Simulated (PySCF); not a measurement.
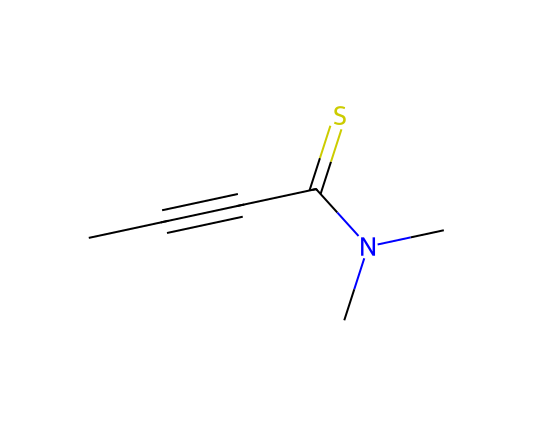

Figure made from data computed with PySCF.

Skeletal drawing of a molecule.

Transcribe the drawing into SMILES.

CC#CC(=S)N(C)C

Give the formula, hydrogens included.

C6H9NS.

An optimisation with GFN2-xTB gave a structure of which point group?

Cs.

Run time: the B3LYP/pcJ-1 indirect spin-spin coupling run behind this (17 atoms in its input) took 3 min of wall time on one thread of Arm Neoverse N1, with a peak memory of 1.3 GiB. The host was shared, so the time is rough.
